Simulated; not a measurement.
# The band structure of Ga₂S₃

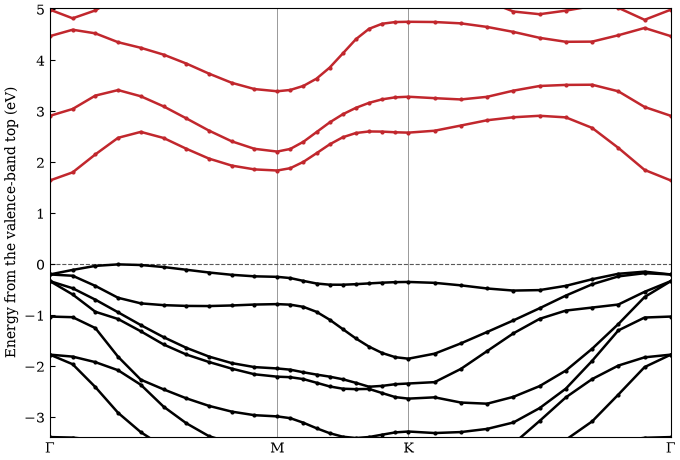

A single layer of Ga₂S₃ with a hexagonal cell, 6.0 Å from its lowest to its highest nuclei; a = 3.646 Å in the plane. These bands were calculated with the PBE functional (a plane-wave cutoff of 420 eV and 6 × 6 × 1 k-points). Dots are the computed points. Zero is the top of the valence band.

Along this path the valence-band top lies between Γ and M (about 30 % of the way from Γ) and the conduction-band bottom at Γ. The gap between them is 1.65 eV and indirect; the smallest vertical gap is 1.84 eV, at Γ. PBE as a rule gives too small a gap, so the measured one is probably larger.

Measured cost: 7 s on 4 threads of Arm Neoverse V2, shared host (SCF and bands, PBE, Ga2S3, 5 atoms, k-mesh 6×6×1, cutoff 420 eV).
